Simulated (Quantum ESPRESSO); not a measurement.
# Band gap under strain: 1T-ZnCl₂ monolayer

Runs of 1T-ZnCl₂ monolayer, by PBE in Quantum ESPRESSO; each point is a run of its own.

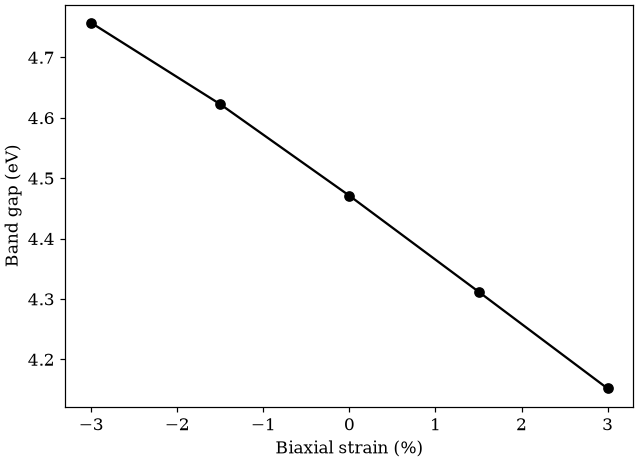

The gap is 4.47 eV in the starting cell, from which the strain counts, 4.76 eV at −3 % and 4.15 eV at +3 %. The gaps are taken between the mesh's k-points, so a finer mesh can make them a little smaller.

Unless a measurement is named, the values are calculated.

Measured cost: 5.1 min on 2 MPI ranks of Arm Neoverse V2, shared host (Quantum ESPRESSO, whole script of 5 runs, PBE, ZnCl2, k-mesh 12×12×1, cutoff 40 Ry).

[This study's Quantum ESPRESSO runs used version 7.5.]
